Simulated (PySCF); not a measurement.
C₂H₉ClFSi₃ (doublet)

```xyz
16

C    -1.7522   -1.2555    0.2199
C    -1.3184   -0.3445   -0.9104
F    -0.1575   -0.8802   -1.4865
Si   -0.9149    1.4624   -0.3648
Si    0.9758    1.1206    0.9171
Si    2.7357   -0.3422    0.4846
Cl    1.7769    3.0136    1.2827
H    -2.6821   -0.8843    0.6402
H    -0.9943   -1.2795    1.0009
H    -1.9090   -2.2713   -0.1400
H    -2.0618   -0.3693   -1.7120
H    -2.0988    1.9101    0.3939
H    -0.9765    2.2481   -1.6149
H     2.1820   -1.6960    0.5553
H     3.7627   -0.2138    1.5271
H     3.4247   -0.2094   -0.8046
```

Geometry: GFN2-xTB.

Theory: PySCF 2.14.0, density-fitted response routines, UKS B3LYP, pcH-1 on C Cl F H Si, non-relativistic, mean-field spin-orbit, GIAO.

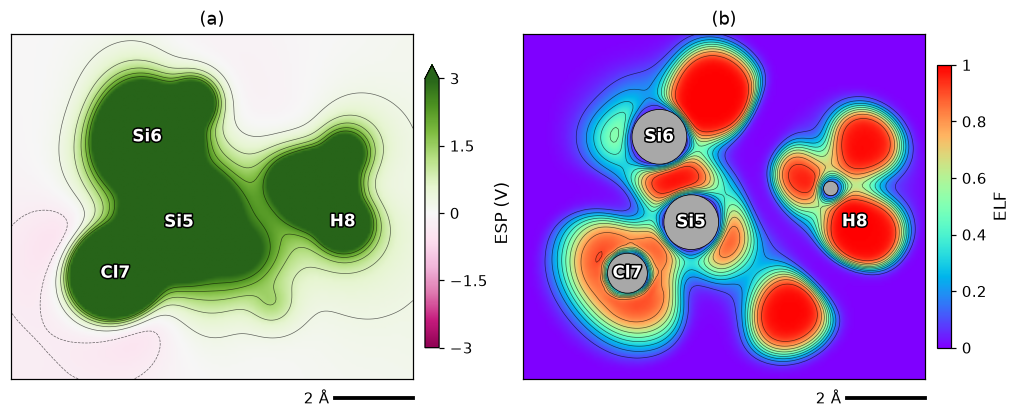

Figure 1. (a) molecular electrostatic potential; (b) ELF on the plane of atoms Si6, Si5 and Cl7. Grey discs cover the atomic cores in the ELF map.

> Read the bonding off the picture.

- Atoms in the plane: Si, Cl and H.
- Si–Cl (2.09 Å): the ELF peaks at about 0.85 between the atoms (a shared but strongly polarised pair).
- Si–Si (2.33 Å): the ELF peaks at about 1 between the atoms: a covalent bond.
- The ELF also peaks beside Cl7, away from the bonds: non-bonding electrons, paired or unpaired.
- In this plane, outside the dense part of the molecule, the potential is most negative (−0.5 V) near Cl7.

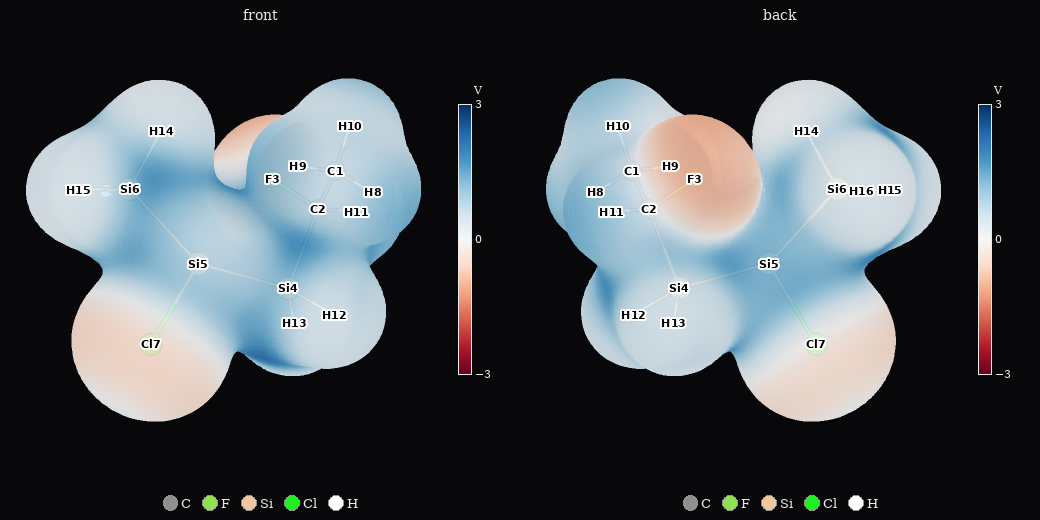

Figure 2. The electrostatic potential painted on the density surface at 0.004 e/bohr³, seen from the front and from behind; red is negative and blue positive.

> Where is the surface potential most negative and most positive?

The most negative region (about −1.0 V) lies over F3, the most positive (about +2.1 V) over Si4 and Si5.

The PySCF run behind this (16 atoms in its input) took 2.2 min of wall time on one thread of Arm Neoverse V2, with a peak memory of 1.1 GiB. The host was shared with other jobs.
